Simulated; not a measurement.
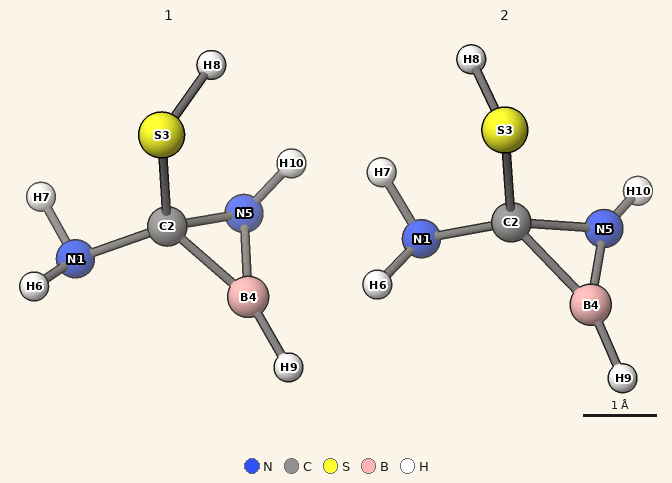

Two geometries of CH5BN2S, drawn at one scale. One is the start of a relaxation, the other its converged end. The picture is a ball-and-stick view, seen face on.

All numbers below come from RKS PBE-D4/STO-3G. Set-up: no spin polarisation; force threshold 0.015 eV/Å; at most 40 steps.

**Which of the two is the end point?**

Structure 2 is the relaxed one. The run was meant to prepare an end point of a later path (torsion) calculation, from a guessed geometry; whether the relaxed structure still is that end point isn't judged here. The largest move after the best rigid fit is that of H8, 1.06 Å. Largest moves by element: H 1.06 Å, N 0.48 Å, S 0.22 Å, C 0.20 Å, B 0.17 Å. Near-neighbour distances that change, for instance: B4–N5 1.549 → 1.359 Å, N1–H6 0.973 → 1.070 Å, C2–B4 1.487 → 1.585 Å, C2–N5 1.428 → 1.517 Å. Bond angles that change, for instance: B4–N5–H10 105.9° → 154.7°, C2–N5–H10 111.0° → 138.2°, B4–C2–N5 64.2° → 51.9°. Among other motions, torsion angles change about C2–S3 by about 60°, N1–C2 by about 25°. After 12 accepted moves (13 points after the start) the energy has fallen by 40.2 kcal/mol. Largest force component: 5.3 eV/Å at the start, 0.0082 eV/Å at the end. The line search rejected the trial step at point 8 of the run, counted from 0. Cost: 37 s on 1 thread of Intel(R) Xeon(R) Platinum 8259CL CPU @ 2.50GHz (Skylake/Cascade Lake) (shared host), peak memory 0.15 GiB.

Limits of the set-up: STO-3G is a minimal basis, so the numbers are rough.
